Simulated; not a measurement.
**AlBN (SMILES [B]=[N][Al]) (doublet): density, localisation and related maps**

Input

```
crystal:
  periodic: [false, false, false]
  atoms:
    - {symbol: Al, position_ang: [0.000000, 0.000000, -1.631231]}
    - {symbol: B, position_ang: [0.000000, 0.000000, 1.453257]}
    - {symbol: N, position_ang: [0.000000, 0.000000, 0.177974]}
basis:
  gaussian:
    orbitals: def2-TZVPD
magnetization:
  spin_polarized: true
  initial_magnetization: 1
output: {forces: true, orbitals: {seedname: orbitals}}
total_charge: 0
hamiltonian:
  xc: pbe0
```

Run with:

```sh
dft run input.yaml --threads 1 --pin off --max-ram 2610MiB --events-out events.jsonl --progress --plain --runs-dir runs
```

Geometry: r2SCAN-D4/def2-SVP.

These are results of isolated molecule in a Gaussian basis; Kohn-Sham density functional theory, functional PBE0, not measurements.

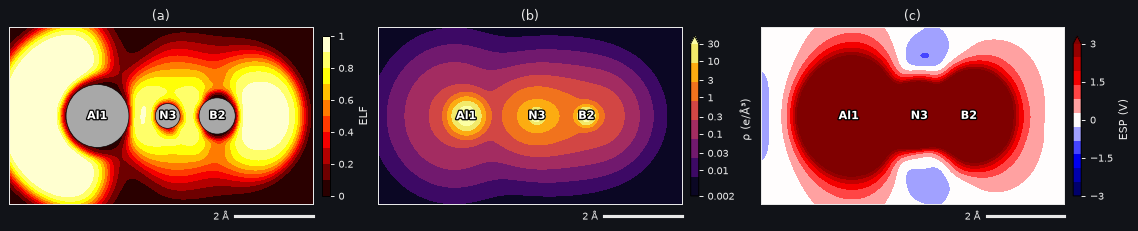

Figure 1. (a) ELF; (b) total electron density; (c) electrostatic potential on a plane that holds the molecular axis. Grey discs cover the atomic cores in the ELF map.

### Describe what can be read from this map.

- The section cuts through Al, B and N sites.
- B–N (1.28 Å): ρ is about 2.4 e/Å³ halfway; the ELF peaks at about 0.85 between the atoms: a short, strongly polar bond.
- Al–N (1.81 Å): ρ at the midpoint is about 0.78 e/Å³; the ELF peaks at about 0.90 in the valence shell of N, 0.6 Å from its nucleus, and is about 0.65 at the midpoint.
- The ELF also peaks beside B2, away from the bonds: non-bonding electrons, paired or unpaired.
- In this plane, outside the dense part of the molecule, the potential is most negative (−0.9 V) near N3.

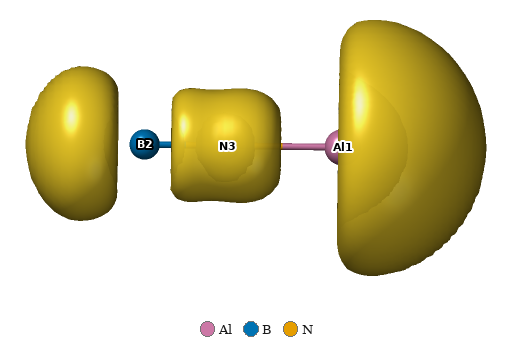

Figure 2. Isosurface of the ELF at 0.75 (yellow), seen from one side. Core shells and regions of very low density are left out.

### Identify the bonds, lone pairs and shells in this picture.

The ELF exceeds this value in one region on N in which the atom's valence shell and bonds are merged, one lobe on Al, pointing away from the bonds (non-bonding electrons) and one lobe on B, pointing away from the bonds (non-bonding electrons).

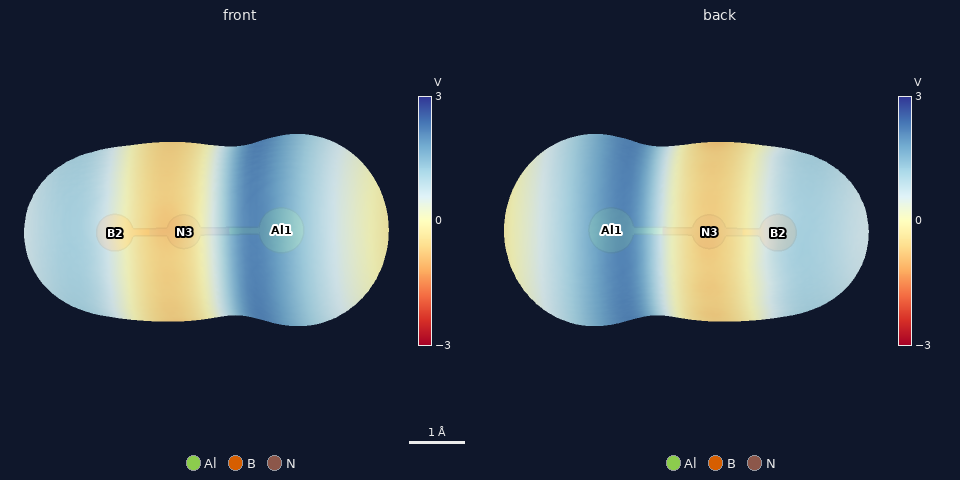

Figure 3. The molecular electrostatic potential painted on the density surface at 0.004 e/bohr³, seen from the front and from behind; red is negative and blue positive.

### Where is the surface potential most negative and most positive?

The most negative region (about −0.8 V) lies over N3, the most positive (about +2.2 V) over Al1.

The run behind this (3 atoms in its input) took 3.6 s of wall time on one thread of Arm Neoverse V2. The host was shared, and the program was a development build.
